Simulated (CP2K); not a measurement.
**B3LYP/6-31G(d) (spherical functions) run of C3H5N (isocyanoethane)**

Aim: the vertical ionisation energy of C3H5N (isocyanoethane) at B3LYP/6-31G* (spherical functions), from 2 runs. 

The calculation is run with CP2K 2026.2.

2 further runs of the same task are left out: 2 that didn't finish.

## 1. The molecule

C3H5N has 9 atoms, charge 0, and is taken as a singlet. As SMILES, `[C-]#[N+]CC`. Geometry: relaxed at PBE0-D4/def2-TZVP.

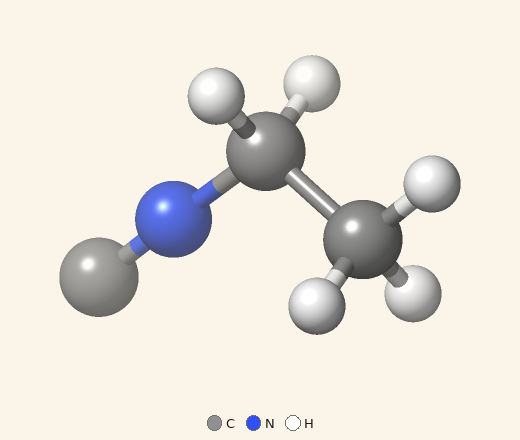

Viewed from a chosen angle; carbon grey, nitrogen blue, hydrogen white.

## 2. The energy at B3LYP/6-31G(d) (spherical functions)

molecule.xyz reads:

```xyz
9

C      1.232650     0.046730    -2.266050
N      0.858980     0.253530    -1.182610
C      0.382160     0.480090     0.131970
C     -0.724640    -0.489270     0.504440
H      1.227830     0.386240     0.818170
H      0.029280     1.513070     0.189220
H     -0.368360    -1.519080     0.457970
H     -1.572560    -0.386940    -0.173920
H     -1.065320    -0.284360     1.520790
```

qs.inp reads:

```
&FORCE_EVAL
    METHOD Quickstep
    &DFT
        BASIS_SET_FILE_NAME ./6_31gs.basis
        POTENTIAL_FILE_NAME POTENTIAL
        &QS
            METHOD GAPW
            EPS_DEFAULT 1.0E-10
        &END QS
        &MGRID
            CUTOFF 280
            REL_CUTOFF 50
            NGRIDS 4
        &END MGRID
        &POISSON
            PERIODIC NONE
            POISSON_SOLVER MULTIPOLE
        &END POISSON
        &SCF
            SCF_GUESS ATOMIC
            EPS_SCF 1.0E-07
            MAX_SCF 100
            ADDED_MOS 3
            &DIAGONALIZATION
                ALGORITHM STANDARD
            &END DIAGONALIZATION
            &MIXING
                METHOD DIRECT_P_MIXING
                ALPHA 0.4
            &END MIXING
        &END SCF
        &XC
            &XC_FUNCTIONAL
                &HYB_GGA_XC_B3LYP
                &END HYB_GGA_XC_B3LYP
            &END XC_FUNCTIONAL
            &HF
                FRACTION 0.2
                &SCREENING
                    EPS_SCHWARZ 1.0E-10
                &END SCREENING
                &MEMORY
                    MAX_MEMORY 1050
                &END MEMORY
            &END HF
        &END XC
        &PRINT
            &MOMENTS
                PERIODIC F
                REFERENCE COM
                MAX_MOMENT 1
            &END MOMENTS
            &MO ON
                ENERGIES T
                OCCUPATION_NUMBERS T
                NDIGITS 6
                &EACH
                    QS_SCF 0
                &END EACH
                ADD_LAST NUMERIC
            &END MO
            &LOWDIN ON
            &END LOWDIN
            &HIRSHFELD OFF
            &END HIRSHFELD
            &MO_MOLDEN ON
                NDIGITS 8
            &END MO_MOLDEN
        &END PRINT
    &END DFT
    &SUBSYS
        &CELL
            ABC 9.8 10 10.8
            PERIODIC NONE
        &END CELL
        &TOPOLOGY
            COORD_FILE_NAME molecule.xyz
            COORD_FILE_FORMAT XYZ
            &CENTER_COORDINATES
            &END CENTER_COORDINATES
        &END TOPOLOGY
        &KIND C
            BASIS_SET 6-31Gs
            POTENTIAL ALL
            LEBEDEV_GRID 194
            RADIAL_GRID 100
        &END KIND
        &KIND N
            BASIS_SET 6-31Gs
            POTENTIAL ALL
            LEBEDEV_GRID 194
            RADIAL_GRID 100
        &END KIND
        &KIND H
            BASIS_SET 6-31Gs
            POTENTIAL ALL
            LEBEDEV_GRID 194
            RADIAL_GRID 100
        &END KIND
    &END SUBSYS
&END FORCE_EVAL

&GLOBAL
    PROJECT qs
    RUN_TYPE ENERGY
    PRINT_LEVEL MEDIUM
&END GLOBAL
```

Command:

```
OMP_NUM_THREADS=1 cp2k.psmp -i qs.inp -o qs.out
```

What it wrote:

```text
CP2K| version string:                                       CP2K version 2026.2
[...]
 GLOBAL| Method name                                                        CP2K
[...]
 GLOBAL| Run type                                                         ENERGY
[...]
 DFT| Spin restricted Kohn-Sham (RKS) calculation                            RKS
 DFT| Multiplicity                                                             1
[...]
 DFT| Charge                                                                   0
[...]
 FUNCTIONAL| HYB_GGA_XC_B3LYP:
[...]
 QS| Method:                                                                GAPW
[...]
 QS| Density cutoff [a.u.]:                                                140.0
[...]
 QS| Relative density cutoff [a.u.]:                                        25.0
[...]
                             - Atoms:                                          9
[...]
                             - Spherical basis functions:                     66
[...]
 Number of electrons:                                                         30
[...]
     1 P_Mix/Diag. 0.40E+00    2.3     0.44797344      -172.7287260874 -1.73E+02
[...]
    15 DIIS/Diag.  0.12E-06    1.1     0.00000003      -172.0280992815 -1.31E-12
  *** SCF run converged in    15 steps ***
[...]
  Overlap energy of the core charge distribution:               0.00002707240861
  Self energy of the core charge distribution:               -142.19018639468518
  Core Hamiltonian energy:                                    -26.80362653727120
  Hartree energy:                                              54.88683066138645
  Exchange-correlation energy:                                 -8.18737772934487
  Hartree-Fock Exchange energy:                                -4.78204075595701
[...]
                     Mulliken Population Analysis
 #  Atom  Element  Kind  Atomic population                           Net charge
       1     C        1          6.104758                             -0.104758
       2     N        2          7.153504                             -0.153504
       3     C        1          6.162764                             -0.162764
       4     C        1          6.446250                             -0.446250
       5     H        3          0.817637                              0.182363
       6     H        3          0.818139                              0.181861
       7     H        3          0.828528                              0.171472
       8     H        3          0.827959                              0.172041
       9     H        3          0.840461                              0.159539
 # Total charge                             30.000000                 -0.000000
[...]
  Dipole moment [Debye]
    X= -0.1385613E+01 Y=  0.4534877E+00 Z=  0.3455761E+01  Total=      3.7507145
 ENERGY| Total FORCE_EVAL ( QS ) energy [hartree]           -172.028099281452825
[...]
```

Wall time 19 s (1 thread of Arm Neoverse V2, shared host); peak memory 0.64 GiB.

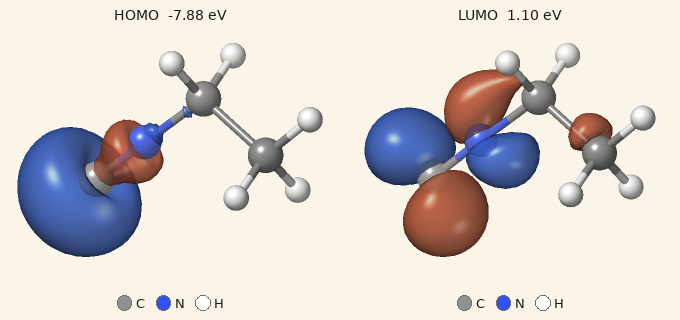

Frontier orbitals of this run, surfaces at ±0.2 Å^-3/2.

## 3. The doublet cation at the same level

mol.inp reads:

```
&GLOBAL
  PROJECT_NAME mol
  RUN_TYPE ENERGY
  PRINT_LEVEL MEDIUM
&END GLOBAL

&FORCE_EVAL
  METHOD QUICKSTEP
  &DFT
    BASIS_SET_FILE_NAME ./6_31gs.basis
    POTENTIAL_FILE_NAME POTENTIAL
    CHARGE 1
    MULTIPLICITY 2
    UKS T
    &QS
      METHOD GAPW
      EPS_DEFAULT 1.0E-10
    &END QS
    &MGRID
      CUTOFF 280
      REL_CUTOFF 50
      NGRIDS 4
    &END MGRID
    &POISSON
      PERIODIC NONE
      POISSON_SOLVER MULTIPOLE
    &END POISSON
    # self-consistent field
    &SCF
      SCF_GUESS ATOMIC
      EPS_SCF 1.0E-06
      MAX_SCF 40
      &OT
        MINIMIZER DIIS
        PRECONDITIONER FULL_ALL
      &END OT
      &OUTER_SCF
        EPS_SCF 1.0E-06
        MAX_SCF 5
      &END OUTER_SCF
    &END SCF
    # exchange and correlation
    &XC
      &XC_FUNCTIONAL
        &HYB_GGA_XC_B3LYP
        &END HYB_GGA_XC_B3LYP
      &END XC_FUNCTIONAL
      # exact exchange
      &HF
        FRACTION 0.2
        &SCREENING
          EPS_SCHWARZ 1.0E-10
        &END SCREENING
        &MEMORY
          MAX_MEMORY 1050
        &END MEMORY
      &END HF
    &END XC
    # extra output
    &PRINT
      &MOMENTS
        PERIODIC F
        REFERENCE COM
        MAX_MOMENT 1
      &END MOMENTS
      &MO_CUBES
        NLUMO 3
        NHOMO -1
        WRITE_CUBE F
      &END MO_CUBES
      &LOWDIN ON
      &END LOWDIN
      &HIRSHFELD OFF
      &END HIRSHFELD
      &MO_MOLDEN ON
        NDIGITS 8
        NLUMO 3
      &END MO_MOLDEN
    &END PRINT
  &END DFT
  # atoms, cell and kinds
  &SUBSYS
    &CELL
      ABC 9.8 10 10.8
      PERIODIC NONE
    &END CELL
    &COORD
      UNIT bohr
      C      2.3293709     0.0883069    -4.2822139
      N      1.6232369     0.4791023    -2.2348090
      C      0.7221777     0.9072386     0.2493872
      C     -1.3693711    -0.9245863     0.9532534
      H      2.3202624     0.7298878     1.5461172
      H      0.0553312     2.8592879     0.3575740
      H     -0.6960995    -2.8706452     0.8654379
      H     -2.9717077    -0.7312106    -0.3286612
      H     -2.0131630    -0.5373625     2.8738766
    &END COORD
    &TOPOLOGY
      &CENTER_COORDINATES
      &END CENTER_COORDINATES
    &END TOPOLOGY
    &KIND C
      BASIS_SET 6-31Gs
      POTENTIAL ALL
      LEBEDEV_GRID 194
      RADIAL_GRID 100
    &END KIND
    &KIND N
      BASIS_SET 6-31Gs
      POTENTIAL ALL
      LEBEDEV_GRID 194
      RADIAL_GRID 100
    &END KIND
    &KIND H
      BASIS_SET 6-31Gs
      POTENTIAL ALL
      LEBEDEV_GRID 194
      RADIAL_GRID 100
    &END KIND
  &END SUBSYS
&END FORCE_EVAL
```

Command:

```
OMP_NUM_THREADS=1 cp2k.psmp -i mol.inp -o mol.out
```

What it wrote (excerpt; [...] marks lines left out):

```text
CP2K| version string:                                       CP2K version 2026.2
[...]
 GLOBAL| Method name                                                        CP2K
[...]
 GLOBAL| Run type                                                         ENERGY
[...]
 DFT| Spin unrestricted (spin-polarized) Kohn-Sham calculation               UKS
 DFT| Multiplicity                                                             2
[...]
 DFT| Charge                                                                   1
[...]
 FUNCTIONAL| HYB_GGA_XC_B3LYP:
[...]
 QS| Method:                                                                GAPW
[...]
 QS| Density cutoff [a.u.]:                                                140.0
[...]
 QS| Relative density cutoff [a.u.]:                                        25.0
[...]
                             - Atoms:                                          9
[...]
                             - Spherical basis functions:                     66
[...]
 Number of electrons:                                                         15
[...]
     1 OT DIIS     0.15E+00    3.1     0.20966031      -157.7319268525 -1.58E+02
[...]
    35 OT DIIS     0.15E+00    2.0     0.00000098      -171.6241320661 -4.01E-09
  *** SCF run converged in    35 steps ***
[...]
  Overlap energy of the core charge distribution:               0.00002707239936
  Self energy of the core charge distribution:               -142.19018639468518
  Core Hamiltonian energy:                                    -27.18016434337708
  Hartree energy:                                              55.30181362793819
  Exchange-correlation energy:                                 -7.90148125066405
  Hartree-Fock Exchange energy:                                -4.71491151717243
[...]
                     Mulliken Population Analysis
 #  Atom  Element  Kind  Atomic population (alpha,beta) Net charge  Spin moment
       1     C        1         3.350158     2.208142     0.441700     1.142016
       2     N        2         3.401958     3.568882     0.029160    -0.166924
       3     C        1         3.126430     3.102163    -0.228593     0.024267
       4     C        1         3.238869     3.235276    -0.474144     0.003593
[...]
  Dipole moment [Debye]
    X=  0.1172632E+01 Y=  0.4168785E+00 Z= -0.1496291E+01  Total=      1.9462120
[...]
 HOMO - LUMO gap [eV] :    1.466705
 ENERGY| Total FORCE_EVAL ( QS ) energy [hartree]           -171.624132066118420
[...]
```

Wall time 2.6 min (1 thread of Arm Neoverse V2, shared host); peak memory 0.78 GiB.

## 4. Results

At B3LYP/6-31G* (spherical functions):

```
                                          quantity          value
                       singlet C3H5N: total energy  -172.02810 Eh
                      singlet C3H5N: dipole moment         3.75 D
                        singlet C3H5N: HOMO energy       -7.88 eV
                        singlet C3H5N: LUMO energy        1.10 eV
                      singlet C3H5N: HOMO–LUMO gap        8.99 eV
                      doublet cation: total energy  -171.62413 Eh
doublet cation: HOMO energy (highest over α and β)      -15.21 eV
 doublet cation: LUMO energy (lowest over α and β)      -13.74 eV
                              doublet cation: ⟨S²⟩          0.778
vertical ionisation energy (to the doublet cation)      10.993 eV
```

What this shows: The vertical ionisation energy comes to 10.99 eV (253 kcal/mol). −ε(HOMO) before ionisation, 7.88 eV, is 3.11 eV below this ionisation energy.
